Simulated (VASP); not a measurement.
# Mesh, vacuum, cutoff and functional for Na(111)

How far does the level below the vacuum of Na(111) depend on the numerical settings, and how far on the functional?

Program: VASP 6.6.1. Level of theory: PBE; plane waves and PAW (Na), in the first sound run; inputs show where later runs differ. Results are calculated unless marked as measured.

### 1. The structure

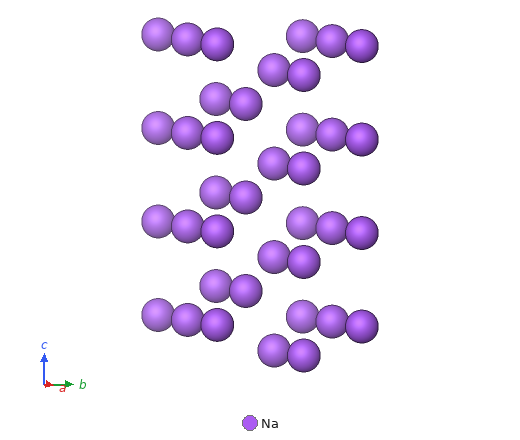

The starting structure, seen from the side, with the c axis up (sodium purple). 2×1×1 cells are drawn. Some periodic images of atoms are drawn too.

The cell holds 11 atoms: 11 Na. Its edges and angles: a = 5.982 Å, b = 5.982 Å, c = 30.211 Å, α = 90.0°, β = 90.0°, γ = 60.0°. Vacuum lies along c.

Coordinates:

```
Na
1.0
     5.98212    0.00000    0.00000
     2.99106    5.18067    0.00000
     0.00000    0.00000   30.21096
Na
11
Direct
  0.66667 0.66667 0.29791
  0.00000 0.00000 0.33832
  0.33333 0.33333 0.37874
  0.66667 0.66667 0.41916
  0.00000 0.00000 0.45958
  0.33333 0.33333 0.50000
  0.66667 0.66667 0.54042
  0.00000 0.00000 0.58084
  0.33333 0.33333 0.62126
  0.66667 0.66667 0.66168
  0.00000 0.00000 0.70209
```

### 2. The base run

The base run sets the number that all others are held against.

INCAR reads:

```
SYSTEM = Na
PREC = Normal
ENCUT = 350
EDIFF = 1E-06
NELM = 120
ISMEAR = 1
SIGMA = 0.1
LREAL = .FALSE.
ALGO = Normal
GGA = PE
NBANDS = 16
LORBIT = 11
LWAVE = .FALSE.
LCHARG = .FALSE.
KPAR = 4
IDIPOL = 3
LDIPOL = .TRUE.
DIPOL = 0.5 0.5 0.5
LVHAR = .TRUE.
LVACPOTAV = .TRUE.
NEDOS = 1500
```

POSCAR reads:

```
Na
1.0
    5.9821233688      0.0000000000      0.0000000000
    2.9910616844      5.1806708060      0.0000000000
    0.0000000000      0.0000000000     30.2109581934
Na
11
Direct
    0.6666666667      0.6666666667      0.2979051489
    0.0000000000      0.0000000000      0.3383241191
    0.3333333333      0.3333333333      0.3787430894
    0.6666666667      0.6666666667      0.4191620596
    0.0000000000      0.0000000000      0.4595810298
    0.3333333333      0.3333333333      0.5000000000
    0.6666666667      0.6666666667      0.5404189702
    0.0000000000      0.0000000000      0.5808379404
    0.3333333333      0.3333333333      0.6212569106
    0.6666666667      0.6666666667      0.6616758809
    0.0000000000      0.0000000000      0.7020948511
```

KPOINTS reads:

```
Automatic mesh
0
Gamma
6 6 1
0 0 0
```

The projector-augmented-wave data sets are Na (PBE family, release 64).

The run is started by

```sh
> mpirun -np 4 vasp_std
```

The log of the run:

```text
[banner, memory and clock lines left out]
running    4 mpi-ranks, on    1 nodes
 distrk:  each k-point on    1 cores,    4 groups
 distr:  one band on    1 cores,    1 groups

 POSCAR found type information on POSCAR Na
 POSCAR found :  1 types and      11 ions
 LDA part: xc-table for (Slater+PW92), standard interpolation
 POSCAR, INCAR and KPOINTS ok, starting setup
 FFT: planning ... GRIDC
 FFT: planning ... GRID_SOFT
 FFT: planning ... GRID
 WAVECAR not read
 entering main loop
       N       E                     dE             d eps       ncg     rms          rms(c)
DAV:   1    -0.907043614332E+00   -0.90704E+00   -0.14932E+03   224   0.254E+02
DAV:   2    -0.133278384590E+02   -0.12421E+02   -0.11421E+02   312   0.381E+01
DAV:   3    -0.139317234217E+02   -0.60388E+00   -0.59267E+00   304   0.932E+00
DAV:   4    -0.139633582608E+02   -0.31635E-01   -0.31619E-01   368   0.218E+00
DAV:   5    -0.139649531103E+02   -0.15948E-02   -0.15948E-02   384   0.509E-01    0.126E+00
DAV:   6    -0.134531963560E+02    0.51176E+00   -0.10989E+00   320   0.225E+00    0.689E-01
DAV:   7    -0.134011160204E+02    0.52080E-01   -0.11045E-01   288   0.773E-01    0.476E-01
DAV:   8    -0.133485844734E+02    0.52532E-01   -0.16060E-01   296   0.887E-01    0.134E-01
DAV:   9    -0.133529016705E+02   -0.43172E-02   -0.28523E-02   264   0.551E-01    0.105E-01
DAV:  10    -0.133521187476E+02    0.78292E-03   -0.50903E-03   256   0.221E-01    0.404E-02
DAV:  11    -0.133521625039E+02   -0.43756E-04   -0.16225E-03   328   0.102E-01    0.365E-02
DAV:  12    -0.133526351242E+02   -0.47262E-03   -0.15406E-03   240   0.102E-01    0.154E-02
DAV:  13    -0.133530672174E+02   -0.43209E-03   -0.32773E-04   256   0.561E-02    0.108E-02
DAV:  14    -0.133535176812E+02   -0.45046E-03   -0.21343E-04   248   0.377E-02    0.477E-03
DAV:  15    -0.133535177498E+02   -0.68542E-07   -0.12957E-05   312   0.123E-02    0.298E-03
DAV:  16    -0.133535668502E+02   -0.49100E-04   -0.23405E-05   264   0.107E-02    0.109E-03
DAV:  17    -0.133535689221E+02   -0.20719E-05   -0.25875E-06   288   0.451E-03    0.724E-04
DAV:  18    -0.133535818742E+02   -0.12952E-04   -0.14681E-06   256   0.252E-03    0.340E-04
DAV:  19    -0.133535881014E+02   -0.62273E-05   -0.43224E-07   248   0.154E-03    0.393E-04
DAV:  20    -0.133535956048E+02   -0.75034E-05   -0.48950E-07   224   0.134E-03    0.782E-05
DAV:  21    -0.133535959911E+02   -0.38627E-06   -0.24189E-08   256   0.539E-04
|                                                                             |
|           W    W    AA    RRRRR   N    N  II  N    N   GGGG   !!!           |
|           W    W   A  A   R    R  NN   N  II  NN   N  G    G  !!!           |
|           W    W  A    A  R    R  N N  N  II  N N  N  G       !!!           |
|           W WW W  AAAAAA  RRRRR   N  N N  II  N  N N  G  GGG   !            |
|           WW  WW  A    A  R   R   N   NN  II  N   NN  G    G                |
|           W    W  A    A  R    R  N    N  II  N    N   GGGG   !!!           |
|                                                                             |
|     Did not find any points to average over, which means that no vacuum     |
|     field-free region was found. Please increase the size of  your cell     |
|     in the dimension of the dipole correction to obtain accurate            |
|     workfunction values.                                                    |
|                                                                             |

   1 F= -.13353596E+02 E0= -.13355102E+02  d E =0.451875E-02
```

The job ended after 28 s (4 MPI ranks of Intel Xeon Platinum 8259CL at 2.50GHz (Skylake/Cascade Lake), shared host; peak memory 1.3 GiB).

The logs omit lines about the potential files and the build; timing stands in the text.

From OUTCAR (step 2):

```text
ion  position               nearest neighbor table
   1  0.667  0.667  0.298-   2 3.66   2 3.66   2 3.66   4 3.66
   2  0.000  0.000  0.338-   1 3.66   1 3.66   1 3.66   3 3.66   3 3.66   3 3.66   5 3.66
   3  0.333  0.333  0.379-   6 3.66   4 3.66   4 3.66   4 3.66   2 3.66   2 3.66   2 3.66
   4  0.667  0.667  0.419-   7 3.66   5 3.66   3 3.66   3 3.66   5 3.66   5 3.66   3 3.66   1 3.66

  LATTYP: Found a hexagonal cell.
 ALAT       =     5.9821233688
 C/A-ratio  =     5.0502064786

 Subroutine GETGRP returns: Found 12 space group operations
 (whereof  6 operations were pure point group operations)

The static configuration has the point symmetry C_3v.
 The point group associated with its full space group is D_3d.

 Found      7 irreducible k-points:

   k-points           NKPTS =      7   k-points in BZ     NKDIM =      7   number of bands    NBANDS=     16

   dimension x,y,z NGX =    28 NGY =   28 NGZ =  140
   dimension x,y,z NGXF=    56 NGYF=   56 NGZF=  280

   ENCUT  =  350.0 eV  25.72 Ry    5.07 a.u.   9.13  9.13 46.08*2*pi/ulx,y,z

   NELECT =      11.0000    total number of electrons

 k-points in reciprocal lattice and weights: Automatic mesh
   0.00000000  0.00000000  0.00000000       0.028
   0.16666667  0.00000000  0.00000000       0.167
   0.33333333 -0.00000000  0.00000000       0.167
   0.50000000  0.00000000  0.00000000       0.083
   0.33333333  0.16666667  0.00000000       0.167
   0.50000000  0.16666667  0.00000000       0.333
  -0.33333333  0.33333333  0.00000000       0.056

 dipolmoment           0.000000      0.000000      0.000000 electrons x Angstroem

 average (electrostatic) potential at core
       1 -46.1277       2 -45.7814       3 -45.6987       4 -45.6131       5 -45.6156
       6 -45.6250       7 -45.6155       8 -45.6131       9 -45.6987      10 -45.7814
      11 -46.1277

 E-fermi :  -1.0652

 k-point     1 :       0.0000    0.0000    0.0000
  band No.  band energies     occupation
      1      -4.2093      2.00000
      2      -3.7423      2.00000
      3      -2.9957      2.00000
      4      -2.0591      2.00000
      5      -1.0555      0.83613
      6      -0.0728     -0.00000
      7       0.7777     -0.00000
      8       1.0302      0.00000
      9       1.0302      0.00000
     10       1.0669      0.00000
    ...

 k-point     2 :       0.1667    0.0000    0.0000
  band No.  band energies     occupation
      1      -4.0501      2.00000
      2      -3.5841      2.00000
      3      -2.8393      2.00000
      4      -1.9056      2.00000
      5      -0.9059     -0.04670
      6      -0.3505     -0.00000
      7       0.0551     -0.00000
      8       0.1096     -0.00000
      9       0.3308     -0.00000
    ...

 k-point     3 :       0.3333   -0.0000    0.0000
  band No.  band energies     occupation
    ...
      2      -3.1122      2.00000
      3      -2.3746      2.00000
      4      -1.7048      2.00000
      5      -1.4613      2.00000
      6      -1.2342      2.03805
      7      -0.5248     -0.00000
      8      -0.4499     -0.00000
      9      -0.0995     -0.00000
     10       0.3004     -0.00000
     11       0.3279     -0.00000
    ...

  Total       -0.8592533     -0.8592533     -1.2746821     -0.0000000     -0.0000000     -0.0000000
  in kB       -1.4703676     -1.4703676     -2.1812559     -0.0000000     -0.0000000     -0.0000000
  external PRESSURE =      -1.7073304 kB  Pullay stress =       0.0000000 kB

  energy-cutoff  :      350.00
  volume of cell :      936.28
      direct lattice vectors                 reciprocal lattice vectors
     5.982123369  0.000000000  0.000000000     0.167164724 -0.096512598  0.000000000
     2.991061684  5.180670806  0.000000000     0.000000000  0.193025196  0.000000000
     0.000000000  0.000000000 30.210958193     0.000000000  0.000000000  0.033100572

 POSITION                                       TOTAL-FORCE (eV/Angst)
 -----------------------------------------------------------------------------------
      5.98212      3.45378      9.00000         0.000000      0.000000      0.099376
      0.00000      0.00000     10.22110         0.000000      0.000000      0.065678
      2.99106      1.72689     11.44219        -0.000000      0.000000     -0.059211
      5.98212      3.45378     12.66329        -0.000000      0.000000     -0.028939
      0.00000      0.00000     13.88438        -0.000000      0.000000     -0.000949
      2.99106      1.72689     15.10548         0.000000      0.000000     -0.000000
      5.98212      3.45378     16.32657         0.000000     -0.000000      0.000949
      0.00000      0.00000     17.54767         0.000000     -0.000000      0.028939
      2.99106      1.72689     18.76877         0.000000      0.000000      0.059211
      5.98212      3.45378     19.98986        -0.000000     -0.000000     -0.065678
      0.00000      0.00000     21.21096        -0.000000     -0.000000     -0.099376
 -----------------------------------------------------------------------------------
    total drift:                                0.000000      0.000000     -0.000000

  FREE ENERGIE OF THE ION-ELECTRON SYSTEM (eV)
  ---------------------------------------------------
  free  energy   TOTEN  =       -13.3535959911 eV

  energy  without entropy=      -13.3581147438  energy(sigma->0) =      -13.35510224

 vacuum level on the upper side and lower side of the slab         1.404         1.404

 total charge
# of ion       s       p       d       tot
------------------------------------------
    1        0.104   0.012   0.000   0.116
    2        0.102   0.021   0.000   0.123
    3        0.092   0.024   0.000   0.116
    4        0.093   0.026   0.000   0.119
    5        0.096   0.025   0.000   0.121
    6        0.093   0.026   0.000   0.119
    7        0.096   0.025   0.000   0.121
    8        0.093   0.026   0.000   0.119
    9        0.092   0.024   0.000   0.116
   10        0.102   0.021   0.000   0.123
   11        0.104   0.012   0.000   0.116
--------------------------------------------------
tot          1.066   0.241   0.000   1.308

[... 3 further parts left out ...]
```

This run has no spin polarisation. Its electron count is odd, so without a moment it is a metal by construction. The data set Na keeps the semicore shell frozen, which is cheaper and a little less accurate.

This step gave:

- electronic cycles: 21
- electrons: 11
- free energy (TOTEN): -13.35 eV
- energy at zero smearing: -13.36 eV
- Fermi energy: -1.065 eV
- metallic: yes
- dipole moment: 0, 0, 0 e·Å
- vacuum levels: 1.404, 1.404 eV
- work functions of the upper and lower face: 2.469, 2.469 eV
- highest filled level below the vacuum: 2.469 eV

The planar average of the electrostatic potential oscillates, so the rows of the table below give means over windows of 1.19 Å about each position, cut where the curve ends. Its maxima inside the range that stand out by 2 % of the span (Å: eV): 9.6: -0.437, 10.8: -0.385, 12.1: -0.378, 13.3: -0.339, 14.5: -0.370, 15.8: -0.370, 16.9: -0.339, 18.1: -0.378, 19.4: -0.385, 20.6: -0.437. Its minima: 9.1: -0.743, 10.2: -0.877, 11.4: -0.848, 12.6: -0.821, 13.9: -0.812, 15.1: -0.850, 16.3: -0.812, 17.6: -0.821, 18.8: -0.848, 20.0: -0.877, 21.1: -0.743.

Zero at the Fermi level. The planar average of the electrostatic potential by height; means over each step:

| height (Å) | planar average of the electrostatic potential (eV) |
| --- | --- |
| 0.59 | 2.47 |
| 1.78 | 2.47 |
| 2.97 | 2.47 |
| 4.17 | 2.47 |
| 5.35 | 2.46 |
| 6.54 | 2.38 |
| 7.73 | 1.85 |
| 8.93 | -0.271 |
| 10.12 | -0.642 |
| 11.30 | -0.603 |
| 12.49 | -0.585 |
| 13.69 | -0.567 |
| 14.88 | -0.597 |
| 16.06 | -0.577 |
| 17.25 | -0.569 |
| 18.44 | -0.597 |
| 19.63 | -0.614 |
| 20.82 | -0.574 |
| 22.01 | 1.11 |
| 23.20 | 2.28 |
| 24.39 | 2.45 |
| 25.58 | 2.47 |
| 26.77 | 2.47 |
| 27.96 | 2.47 |
| 29.15 | 2.47 |

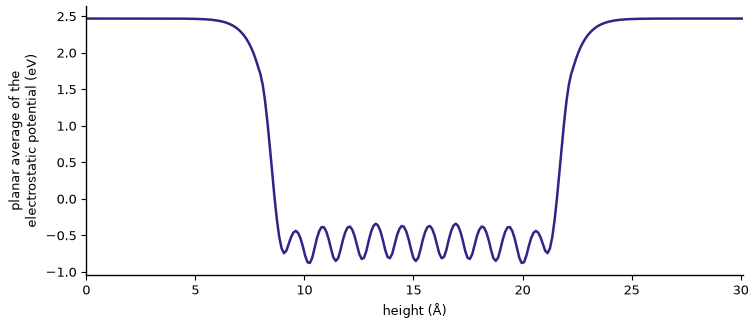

Planar average of the electrostatic potential against height.

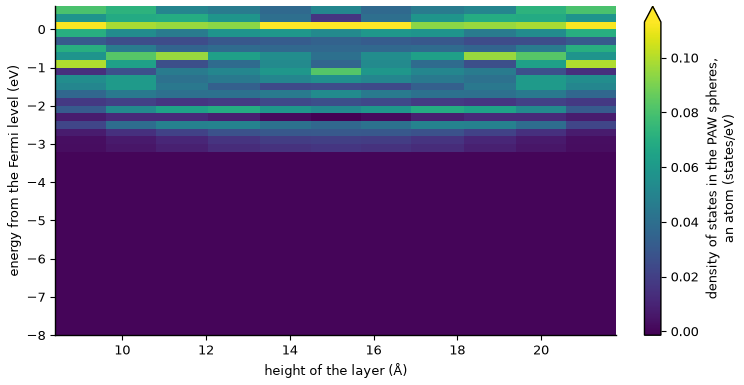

Density of states in the PAW spheres, an atom over height of the layer and energy from the Fermi level.

Force by atom:

| atom | x (eV/Å) | y (eV/Å) | z (eV/Å) | size |
| --- | --- | --- | --- | --- |
| Na1 | 0.0000 | 0.0000 | 0.0994 | 0.0994 |
| Na2 | 0.0000 | 0.0000 | 0.0657 | 0.0657 |
| Na3 | 0.0000 | 0.0000 | -0.0592 | 0.0592 |
| Na4 | 0.0000 | 0.0000 | -0.0289 | 0.0289 |
| Na5 | 0.0000 | 0.0000 | -0.0009 | 0.0009 |
| Na6 | 0.0000 | 0.0000 | 0.0000 | 0.0000 |
| Na7 | 0.0000 | 0.0000 | 0.0009 | 0.0009 |
| Na8 | 0.0000 | 0.0000 | 0.0289 | 0.0289 |
| Na9 | 0.0000 | 0.0000 | 0.0592 | 0.0592 |
| Na10 | 0.0000 | 0.0000 | -0.0657 | 0.0657 |
| Na11 | 0.0000 | 0.0000 | -0.0994 | 0.0994 |

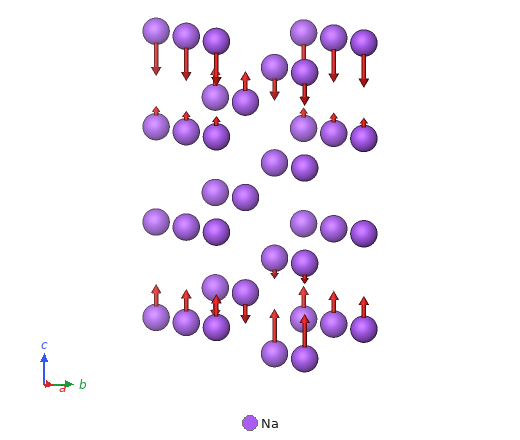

Force as arrows, the longest 0.0994 eV/Å. 2×1×1 cells are drawn. Some periodic images of atoms are drawn too.

The highest filled level lies 2.47 eV below the vacuum at the upper face.

The map of layer states is cut here 0.5 eV above the Fermi level, so it leaves out the states above that.

[end of part 1 of 6]

[Lines on the potential files, build, host, timing and source positions are cut from VASP's logs without a mark.]

[Logs are printed without paths, hosts, clocks, repeated set-up lines and the standing remarks that a program may print on its own settings, such as how far it seeks lower states.]

[Hosts, paths, dates, database ids (printed as entryN), source tags and the programs' standing remarks are cut or masked in the printed files.]

[Runs that stopped without an error message from VASP are left out.]

[In band tables of VASP the shares of atoms and orbitals are scaled to a sum of 1 inside the atoms' spheres.]
